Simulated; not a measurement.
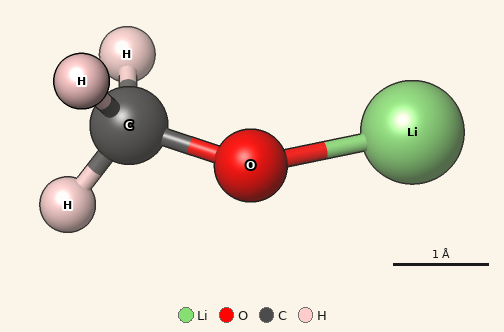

The structure as given in the input (ball-and-stick view, seen at a tilt). Sticks mark near contacts.

## Single-point calculation of CH$_{3}$LiO

The run: single-point calculation of CH$_{3}$LiO. Method and program: BLYP/6-311+G**, RKS.

Input
```yaml
crystal:
  periodic: [false, false, false]
  atoms:
    - {symbol: Li, position_ang: [-0.590040, -1.615070, -0.590470]}
    - {symbol: O, position_ang: [-0.022080, 0.008540, -0.012540]}
    - {symbol: C, position_ang: [0.894720, 0.522390, 0.886050]}
    - {symbol: H, position_ang: [1.477470, -0.266180, 1.390030]}
    - {symbol: H, position_ang: [1.627450, 1.188320, 0.397870]}
    - {symbol: H, position_ang: [0.411070, 1.111870, 1.683820]}
basis:
  gaussian:
    orbitals: 6-311+G_st__st_.json
    ghost_atoms: [{symbol: Li, position_ang: [-2.279140, 0.301170, -2.204140]}, {symbol: Na, position_ang: [-3.544040, -1.757330, -3.551880]}]
hamiltonian:
  xc: {name: BLYP}
```

Run as:
```bash
dft run run.yaml --threads 1 --pin off --max-ram 2610MiB --events-out events.jsonl --progress --plain --runs-dir runs
```

What the program printed
```
Functional definition: BLYP
  name "BLYP"
  parameter beta = 0.0042
  parameter a = 0.04918
  parameter b = 0.132
  parameter c = 0.2533
  parameter d = 0.349
  exchange = b88_x(beta = beta)
  correlation = lyp_c(a = a, b = b, c = c, d = d)
950 factors; their error is unknown
mean field evaluation 1: about -3324.8782 eV, gradient 7.9e1 eV
mean field evaluation 2: about -3049.1657 eV, gradient 2.0e2 eV
mean field evaluation 4: about -3336.3282 eV, gradient 2.3e1 eV
mean field evaluation 8: about -3337.9273 eV, gradient 5.1e-2 eV
mean field evaluation 16: about -3337.9026 eV, gradient 7.2e-5 eV
mean field -3337.90262891 eV, -122.6656591009 hartree, gradient 7.2e-5 eV, S^2 0.000000; 0 other end points of the search recorded, 0 dependent functions left out
reference -3337.90307107 eV, -122.6656753500 hartree; 10, 10 occupied and 127, 127 virtual orbitals, 950 factors
Total energy: -3337.90307107 eV, -122.6656753500 hartree
```

Summary

- outcome: converged
- total energy: −122.665675 hartree
- basis functions: 137
- SCF solution under orbital rotations: stable
- hardware: 1 thread of Intel Xeon @ 2.70GHz, 189 GiB of memory available, shared host
- wall time: 5.1 s
- peak memory: 0.16 GiB
